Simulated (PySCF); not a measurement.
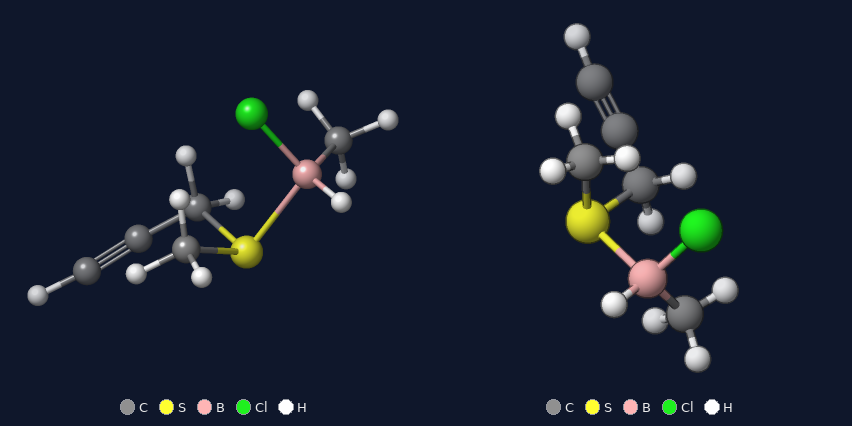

Two views of one molecule.

Geometry: a frame of a GFN2-xTB molecular-dynamics simulation, not a minimum.

**Give the formula.**

C₅H₁₀BClS, 18 atoms: 5 carbon, 10 hydrogen, 1 boron, 1 chlorine and 1 sulfur.

**How many bonds of each kind are drawn?**

9 C–H, 2 C–C, 2 C–S, 1 B–S, 1 C–B, 1 B–Cl, 1 B–H.

**What is its SMILES?**

C#CC[S@+](C)[B@@H-](C)Cl

**Does it have rings?**

It has no ring.

**Name functional groups in it.**

Among them: alkyne, B–H bond.

Timing: the PBE0/pcSseg-1 NMR shielding run behind this (18 atoms in its input) needed 75 s on one thread (processor not recorded).
